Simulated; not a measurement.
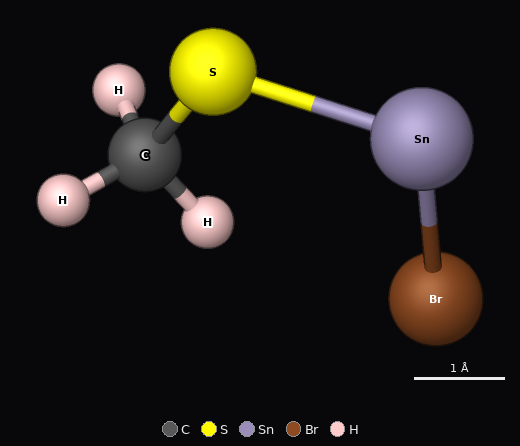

*The structure as given in the input (ball-and-stick view, seen at a tilt). Sticks mark near contacts.*

Bond lengths as drawn: Br–Sn 2.58 Å, C–H 1.11 Å, C–S 1.83 Å and S–Sn 2.47 Å.

# Run report: CH$_{3}$BrSSn, geometry relaxation

The run: geometry relaxation of CH$_{3}$BrSSn, SMILES C[S][Sn][Br]. Method and program: RKS SPW92 (LDA)/def2-SVP.

### Input file
```yaml
crystal:
  periodic: [false, false, false]
  atoms:
    - { symbol: C, position_ang: [0.31645, 0.942318, -0.045555] }
    - { symbol: S, position_ang: [0.178188, -0.12416, -1.527766] }
    - { symbol: Sn, position_ang: [-0.622601, -2.364971, -0.876462] }
    - { symbol: Br, position_ang: [-0.856109, -2.025334, 1.67301] }
    - { symbol: H, position_ang: [0.051953, 0.390003, 0.878239] }
    - { symbol: H, position_ang: [-0.365687, 1.805689, -0.170715] }
    - { symbol: H, position_ang: [1.359207, 1.308555, 0.02355] }
basis:
  gaussian: { orbitals: def2-SVP }
hamiltonian:
  xc: lda
output:
  forces: true
relax:
  f_tol: 0.003
  max_steps: 120
```

Machine: 1 thread of Arm Neoverse V2, 112 GiB of memory available, shared host.

Launch command:
```bash
dft run input.yaml --threads 1 --pin off --max-ram 2560MiB --backend cpu --events-out ev --progress --plain --runs-dir out
```

### What the program printed
```
The last accepted step is kept in [file] (removed where the run ends without a failure and the disk answers)
Engine: dft, aarch64-unknown-linux-gnu
Functional definition: SPW92
  exchange = slater_x
  correlation = pw_c
1173 factors; their error is unknown
mean field evaluation 1: about -87628.7791 eV, gradient 5.0e1 eV
mean field evaluation 2: about -87588.8808 eV, gradient 1.1e2 eV
mean field evaluation 4: about -87634.4568 eV, gradient 1.6e1 eV
mean field evaluation 8: about -87635.3174 eV, gradient 1.3e-1 eV
mean field evaluation 16: about -87635.2312 eV, gradient 4.9e-4 eV
mean field -87635.23118825 eV, -3220.5353448749 hartree, gradient 7.9e-6 eV, S^2 0.000000; 0 other end points of the search recorded, 0 dependent functions left out
the calculation of the forces begins
reference -87635.23122123 eV, -3220.5353460871 hartree; 41, 41 occupied and 64, 64 virtual orbitals, 1173 factors
relax step   1: F+E_penalty+E_count = -87635.23118825 eV  Δ(F+E_penalty+E_count) = +0.000e0 eV  max|allowed force component| = 4.433e-1 eV/Å  Δτ_max = 0.0000 Å  (29 SCF iters, accepted)
these checks for a lower state are left out or cut short: starts, cluster_reference, orbital_swaps, neighbouring_geometries, increment
1173 factors; their error is unknown
mean field -87635.25086406 eV, -3220.5360679479 hartree, gradient 1.0e-5 eV, S^2 0.000000; 0 other end points of the search recorded, 0 dependent functions left out
the calculation of the forces begins
reference -87635.25089668 eV, -3220.5360691464 hartree; 41, 41 occupied and 64, 64 virtual orbitals, 1173 factors
relax step   2: F+E_penalty+E_count = -87635.25086406 eV  Δ(F+E_penalty+E_count) = -1.968e-2 eV  max|allowed force component| = 3.377e-1 eV/Å  Δτ_max = 0.1077 Å  (29 SCF iters, accepted)
these checks for a lower state are left out or cut short: starts, cluster_reference, orbital_swaps, neighbouring_geometries, increment
1173 factors; their error is unknown
mean field evaluation 32: about -87635.2600 eV, gradient 3.0e-4 eV
mean field -87635.26001038 eV, -3220.5364040687 hartree, gradient 8.5e-6 eV, S^2 0.000000; 0 other end points of the search recorded, 0 dependent functions left out
the calculation of the forces begins
reference -87635.26004312 eV, -3220.5364052720 hartree; 41, 41 occupied and 64, 64 virtual orbitals, 1173 factors
relax step   3: F+E_penalty+E_count = -87635.26001038 eV  Δ(F+E_penalty+E_count) = -9.146e-3 eV  max|allowed force component| = 1.768e-1 eV/Å  Δτ_max = 0.0296 Å  (30 SCF iters, accepted)
these checks for a lower state are left out or cut short: starts, cluster_reference, orbital_swaps, neighbouring_geometries, increment
1173 factors; their error is unknown
mean field -87635.26085628 eV, -3220.5364351548 hartree, gradient 9.9e-6 eV, S^2 0.000000; 0 other end points of the search recorded, 0 dependent functions left out
the calculation of the forces begins
reference -87635.26088895 eV, -3220.5364363557 hartree; 41, 41 occupied and 64, 64 virtual orbitals, 1173 factors
relax step   4: F+E_penalty+E_count = -87635.26085628 eV  Δ(F+E_penalty+E_count) = -8.459e-4 eV  max|allowed force component| = 6.576e-2 eV/Å  Δτ_max = 0.0166 Å  (30 SCF iters, accepted)
these checks for a lower state are left out or cut short: starts, cluster_reference, orbital_swaps, neighbouring_geometries, increment
1173 factors; their error is unknown
mean field -87635.26040417 eV, -3220.5364185404 hartree, gradient 1.1e-5 eV, S^2 0.000000; 0 other end points of the search recorded, 0 dependent functions left out
the calculation of the forces begins
reference -87635.26043686 eV, -3220.5364197415 hartree; 41, 41 occupied and 64, 64 virtual orbitals, 1173 factors
relax step   5: F+E_penalty+E_count = -87635.26040417 eV  Δ(F+E_penalty+E_count) = +4.521e-4 eV  max|allowed force component| = 1.092e-1 eV/Å  Δτ_max = 0.0155 Å  (29 SCF iters, rejected (line search))
these checks for a lower state are left out or cut short: starts, cluster_reference, orbital_swaps, neighbouring_geometries, increment
1173 factors; their error is unknown
mean field -87635.26119217 eV, -3220.5364474988 hartree, gradient 9.9e-6 eV, S^2 0.000000; 0 other end points of the search recorded, 0 dependent functions left out
the calculation of the forces begins
reference -87635.26122486 eV, -3220.5364487001 hartree; 41, 41 occupied and 64, 64 virtual orbitals, 1173 factors
relax step   6: F+E_penalty+E_count = -87635.26119217 eV  Δ(F+E_penalty+E_count) = -3.359e-4 eV  max|allowed force component| = 4.082e-3 eV/Å  Δτ_max = 0.0071 Å  (30 SCF iters, accepted)
these checks for a lower state are left out or cut short: starts, cluster_reference, orbital_swaps, neighbouring_geometries, increment
1173 factors; their error is unknown
mean field -87635.26120272 eV, -3220.5364478864 hartree, gradient 1.3e-5 eV, S^2 0.000000; 0 other end points of the search recorded, 0 dependent functions left out
the calculation of the forces begins
reference -87635.26123541 eV, -3220.5364490877 hartree; 41, 41 occupied and 64, 64 virtual orbitals, 1173 factors
relax step   7: F+E_penalty+E_count = -87635.26120272 eV  Δ(F+E_penalty+E_count) = -1.055e-5 eV  max|allowed force component| = 1.563e-3 eV/Å  Δτ_max = 0.0043 Å  (23 SCF iters, accepted)
these checks for a lower state are left out or cut short: starts, cluster_reference, orbital_swaps, neighbouring_geometries, increment
1173 factors; their error is unknown
mean field evaluation 64: about -87635.2612 eV, gradient 3.0e-5 eV
mean field -87635.26120508 eV, -3220.5364479730 hartree, gradient 1.2e-5 eV, S^2 0.000000; 0 other end points of the search recorded, 0 dependent functions left out
the calculation of the forces begins
reference -87635.26123776 eV, -3220.5364491743 hartree; 41, 41 occupied and 64, 64 virtual orbitals, 1173 factors
relax step   8: F+E_penalty+E_count = -87635.26120508 eV  Δ(F+E_penalty+E_count) = -2.356e-6 eV  max|allowed force component| = 1.757e-3 eV/Å  Δτ_max = 0.0021 Å  (21 SCF iters, accepted)
these checks for a lower state are left out or cut short: starts, cluster_reference, orbital_swaps, neighbouring_geometries, increment
1173 factors; their error is unknown
mean field -87635.26120744 eV, -3220.5364480597 hartree, gradient 1.8e-5 eV, S^2 0.000000; 0 other end points of the search recorded, 0 dependent functions left out
the calculation of the forces begins
reference -87635.26124012 eV, -3220.5364492610 hartree; 41, 41 occupied and 64, 64 virtual orbitals, 1173 factors
relax step   9: F+E_penalty+E_count = -87635.26120744 eV  Δ(F+E_penalty+E_count) = -2.359e-6 eV  max|allowed force component| = 2.973e-3 eV/Å  Δτ_max = 0.0027 Å  (22 SCF iters, accepted)
```

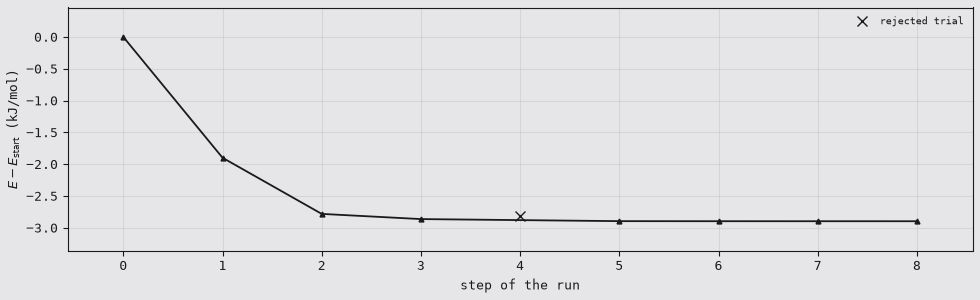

*Progress of the relaxation, step by step (the first geometry is step 0 here and step 1 in the log).*

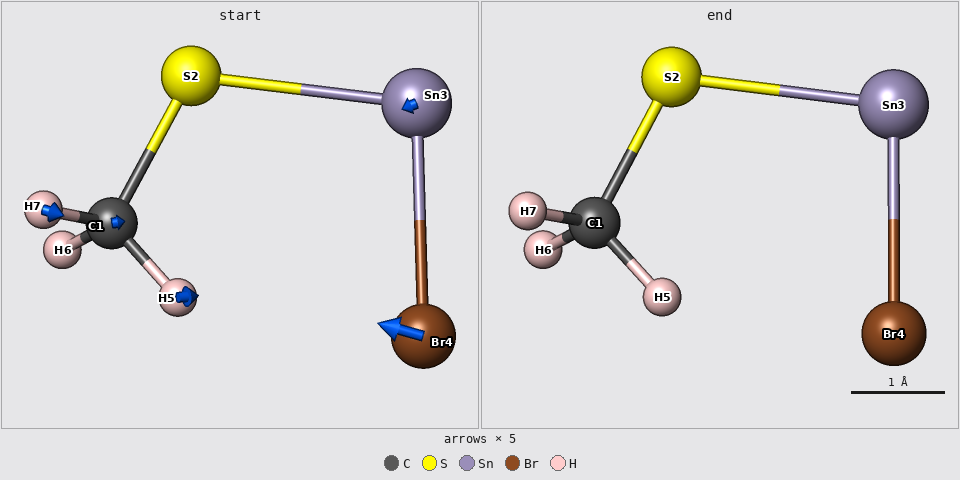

*Before (left) and after (right) the relaxation, at one scale (ball-and-stick view, seen at a tilt). The blue arrows give the displacements, magnified 5 times.*

Over 8 geometry steps the energy falls by 2.90 kJ/mol. Largest force component: 0.44 eV/Å at the start, 0.003 eV/Å at the end. The line search rejected the trial step at point 4 (counted from 0) and went back. Br4 moves most after the best rigid fit: 0.11 Å. Largest moves by element: Br 0.11 Å, H 0.05 Å, Sn 0.04 Å, C 0.03 Å, S 0.01 Å. Among the contacts that change: Sn3–Br4 2.583 → 2.541 Å, S2–Sn3 2.467 → 2.431 Å, C1–S2 1.831 → 1.805 Å, C1–H5 1.108 → 1.114 Å. (Atoms are counted from 1 in the order of the input.)

```
1173 factors; their error is unknown
mean field -87635.26120744 eV, -3220.5364480597 hartree, gradient 1.8e-5 eV, S^2 0.000000; 1 other end points of the search recorded, 0 dependent functions left out
the calculation of the forces begins
reference -87635.26124012 eV, -3220.5364492610 hartree; 41, 41 occupied and 64, 64 virtual orbitals, 1173 factors
Total energy: -87635.26124012 eV, -3220.5364492610 hartree
Atom 0 at     0.303283     0.914539    -0.047473 Å, force    -0.000178     0.000904     0.002973 eV/Å
Atom 1 at     0.167030    -0.122899    -1.518861 Å, force    -0.000691     0.000404    -0.000820 eV/Å
Atom 2 at    -0.609705    -2.332663    -0.866416 Å, force     0.000718    -0.000286    -0.000231 eV/Å
Atom 3 at    -0.804415    -1.941395     1.636369 Å, force    -0.000380     0.000234     0.000367 eV/Å
Atom 4 at     0.013439     0.354652     0.871160 Å, force     0.000425     0.000169    -0.000937 eV/Å
Atom 5 at    -0.360201     1.795632    -0.168227 Å, force     0.000451    -0.000647    -0.000772 eV/Å
Atom 6 at     1.351969     1.264233     0.047749 Å, force    -0.000345    -0.000779    -0.000580 eV/Å
Dipole moment:     0.026752     0.014594    -0.179562 e Å
```

### Trajectory as extended XYZ (Å, eV, eV/Å), 9 frames, from step=1 to step=9
```
7
Properties=species:S:1:pos:R:3:forces:R:3 step=1 energy=-87635.23119
C     0.3165    0.9423   -0.0456   -0.0348  -0.2683  -0.4081
S     0.1782   -0.1242   -1.5278   -0.0862  -0.0847   0.4433
Sn   -0.6226   -2.3650   -0.8765    0.0875   0.4025   0.3040
Br   -0.8561   -2.0253    1.6730    0.0720   0.0381  -0.4321
H     0.0520    0.3900    0.8782   -0.0569  -0.1355   0.1128
H    -0.3657    1.8057   -0.1707   -0.0356   0.0378  -0.0145
H     1.3592    1.3086    0.0236    0.0541   0.0100  -0.0053
7
Properties=species:S:1:pos:R:3:forces:R:3 step=2 energy=-87635.25086
C     0.3054    0.9132   -0.0395    0.0224  -0.0634  -0.3045
S     0.1722   -0.1351   -1.5209    0.0816   0.3377   0.1739
Sn   -0.6090   -2.3149   -0.8549   -0.0640  -0.3210  -0.2828
Br   -0.8180   -1.9403    1.6191   -0.0221   0.0612   0.3207
H     0.0345    0.3535    0.8811   -0.0260  -0.0577   0.0534
H    -0.3743    1.7802   -0.1645    0.0011   0.0223   0.0177
H     1.3506    1.2755    0.0339    0.0068   0.0208   0.0215
7
Properties=species:S:1:pos:R:3:forces:R:3 step=3 energy=-87635.26001
C     0.3069    0.9192   -0.0410   -0.0075  -0.1015  -0.1768
S     0.1709   -0.1325   -1.5130    0.0211   0.1097   0.0822
Sn   -0.6144   -2.3392   -0.8709   -0.0004   0.0008   0.0114
Br   -0.8172   -1.9426    1.6288   -0.0038  -0.0047   0.0217
H     0.0326    0.3591    0.8800   -0.0145  -0.0281   0.0406
H    -0.3703    1.7884   -0.1654   -0.0018   0.0136   0.0083
H     1.3528    1.2796    0.0358    0.0068   0.0103   0.0126
7
Properties=species:S:1:pos:R:3:forces:R:3 step=4 energy=-87635.26086
C     0.3056    0.9146   -0.0458    0.0035  -0.0193  -0.0658
S     0.1745   -0.1209   -1.5211   -0.0102  -0.0119   0.0278
Sn   -0.6112   -2.3271   -0.8652   -0.0022  -0.0064   0.0098
Br   -0.8158   -1.9421    1.6408    0.0072   0.0088  -0.0323
H     0.0263    0.3470    0.8705   -0.0017   0.0044   0.0228
H    -0.3696    1.7866   -0.1646    0.0030   0.0123   0.0172
H     1.3514    1.2740    0.0398    0.0003   0.0120   0.0205
7
Properties=species:S:1:pos:R:3:forces:R:3 step=5 energy=-87635.26040 accepted=F
C     0.3036    0.9117   -0.0528   -0.0059   0.0342   0.1092
S     0.1628   -0.1232   -1.5221    0.0076   0.0012  -0.0107
Sn   -0.6038   -2.3358   -0.8655   -0.0057   0.0033   0.0134
Br   -0.8118   -1.9390    1.6365    0.0051  -0.0021  -0.0145
H     0.0196    0.3555    0.8698   -0.0107  -0.0299  -0.0134
H    -0.3576    1.7951   -0.1594   -0.0437   0.0107  -0.0472
H     1.3486    1.2678    0.0477    0.0533  -0.0174  -0.0368
7
Properties=species:S:1:pos:R:3:forces:R:3 step=6 energy=-87635.26119
C     0.3046    0.9142   -0.0473   -0.0004  -0.0014   0.0010
S     0.1690   -0.1235   -1.5184    0.0000  -0.0002  -0.0041
Sn   -0.6092   -2.3328   -0.8664   -0.0011  -0.0003   0.0021
Br   -0.8117   -1.9395    1.6357    0.0013   0.0000  -0.0019
H     0.0221    0.3521    0.8720   -0.0012  -0.0010   0.0035
H    -0.3648    1.7912   -0.1642   -0.0026   0.0024  -0.0022
H     1.3514    1.2703    0.0429    0.0040   0.0005   0.0015
7
Properties=species:S:1:pos:R:3:forces:R:3 step=7 energy=-87635.26120
C     0.3039    0.9142   -0.0472    0.0005   0.0014  -0.0014
S     0.1688   -0.1233   -1.5188   -0.0016  -0.0008   0.0015
Sn   -0.6103   -2.3324   -0.8665    0.0010   0.0006  -0.0006
Br   -0.8075   -1.9401    1.6359   -0.0002  -0.0002   0.0005
H     0.0179    0.3533    0.8719   -0.0007  -0.0009  -0.0005
H    -0.3630    1.7929   -0.1665    0.0007   0.0000   0.0000
H     1.3516    1.2676    0.0455    0.0003   0.0000   0.0005
7
Properties=species:S:1:pos:R:3:forces:R:3 step=8 energy=-87635.26121
C     0.3037    0.9144   -0.0474    0.0002   0.0014   0.0018
S     0.1682   -0.1232   -1.5188   -0.0014  -0.0004   0.0003
Sn   -0.6103   -2.3325   -0.8665    0.0011   0.0004  -0.0008
Br   -0.8061   -1.9408    1.6361   -0.0004   0.0001   0.0007
H     0.0160    0.3539    0.8716    0.0000  -0.0003  -0.0012
H    -0.3618    1.7941   -0.1673    0.0007  -0.0006  -0.0006
H     1.3517    1.2663    0.0466   -0.0002  -0.0006  -0.0002
7
Properties=species:S:1:pos:R:3:forces:R:3 step=9 energy=-87635.26121
C     0.3033    0.9145   -0.0475   -0.0002   0.0009   0.0030
S     0.1670   -0.1229   -1.5189   -0.0007   0.0004  -0.0008
Sn   -0.6097   -2.3327   -0.8664    0.0007  -0.0003  -0.0002
Br   -0.8044   -1.9414    1.6364   -0.0004   0.0002   0.0004
H     0.0134    0.3547    0.8712    0.0004   0.0002  -0.0009
H    -0.3602    1.7956   -0.1682    0.0005  -0.0006  -0.0008
H     1.3520    1.2642    0.0477   -0.0003  -0.0008  -0.0006
```

### Key numbers

| quantity | value |
| --- | --- |
| outcome | converged |
| total energy | −87635.2612 eV |
| mean-field energy | −87635.2612 eV |
| largest force (length of the vector) at the end | 0.003 eV/Å |
| wall time | 28 s |
| peak memory | 0.15 GiB |
